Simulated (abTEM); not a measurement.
# Electron beams through LiO₂ along [001]

LiO₂, cubic, space group Fm3̄m (No. 225), with a = 4.674 Å. A parallel beam of 200 keV electrons enters along [001]; the intensities behind ever thicker crystals come from a multislice simulation (abTEM), averaged over 3 snapshots of vibrating atoms. Each diffracted beam stands for itself alone; its equivalents by symmetry are as strong.

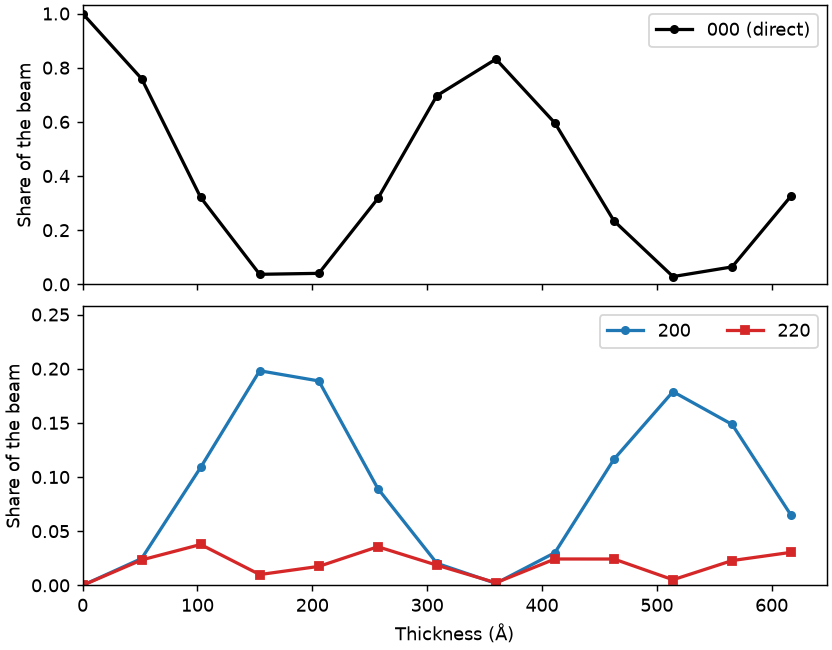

The direct beam falls to 4 % near 154 Å and is back at 83 % near 360 Å. Electrons scatter so strongly that those in the diffracted beams are scattered back again; in thick crystals intensity swings to and fro between the beams. The strongest diffracted beam, 200, reaches 19.8 % at 154 Å. The potential includes the change by bonding. With free atoms instead, the largest difference among the thicknesses shown is on 000 at 617 Å: 44.3 instead of 32.7 %. The points lie 51 Å apart, so quicker swings would not show. Whether LiO₂ takes this structure at room conditions isn't tested here.

Cost of the run (abTEM, diffraction pattern, LiO2): 68 s of wall time on 1 thread of Arm Neoverse V2, shared host.
